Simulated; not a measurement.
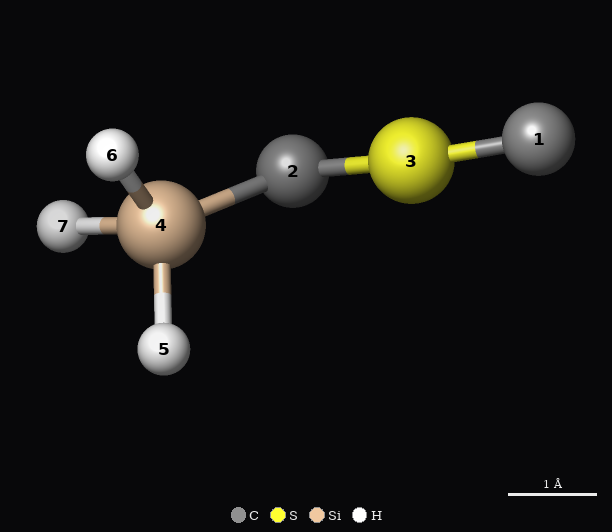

The view is orthographic, and the bar gives the scale. The species has charge −1 and is a spin singlet. The geometry was computed by an optimisation with PBE0-D4/def2-TZVPD. No frequency run is at hand to confirm it as a minimum.

Reconstruct the coordinates (Å) as seen: x to the right, y up, z towards the viewer, origin at the mean of the atomic positions.

```xyz
7
C2H3SSi
C    3.29   0.74   0.49
C    0.50   0.37  -0.86
S    1.85   0.49  -0.01
Si  -1.00  -0.24  -0.08
H   -0.97  -1.65   0.46
H   -1.55   0.56   1.08
H   -2.11  -0.26  -1.08
```

Cost: the PBE0-D4/def2-TZVPD run behind this (7 atoms in its input) took 34 s of wall time on 2 threads of Arm Neoverse V2. The host was shared, so the time is rough. The program was a development build.
